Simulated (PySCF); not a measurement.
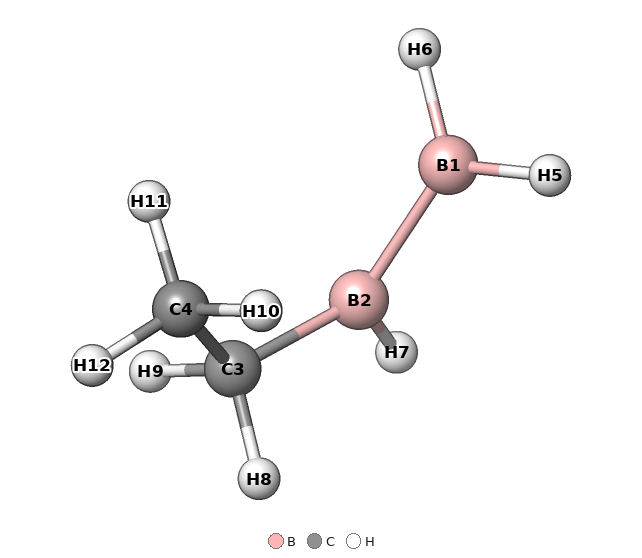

The geometry was computed by an optimisation with PBE0-D3(BJ)/def2-SVP. No frequency run is at hand to confirm it as a minimum. Properties computed with delta-SCF UKS B3LYP, pcX-2 on the ionised atom, pcseg-1 elsewhere, spin-free X2C (PySCF 2.14.0).

Give the core-electron binding energies (to vacuum) of B1 1s, B2 1s, C3 1s, C4 1s.

| atom | level | binding energy (eV) |
| --- | --- | --- |
| B1 | 1s | 196.1 |
| B2 | 1s | 195.8 |
| C3 | 1s | 290.4 |
| C4 | 1s | 290.8 |

The PySCF run behind this (12 atoms in its input) needed 17 s on one thread of Arm Neoverse V2, with a peak memory of 0.48 GiB. The host was shared with other jobs.
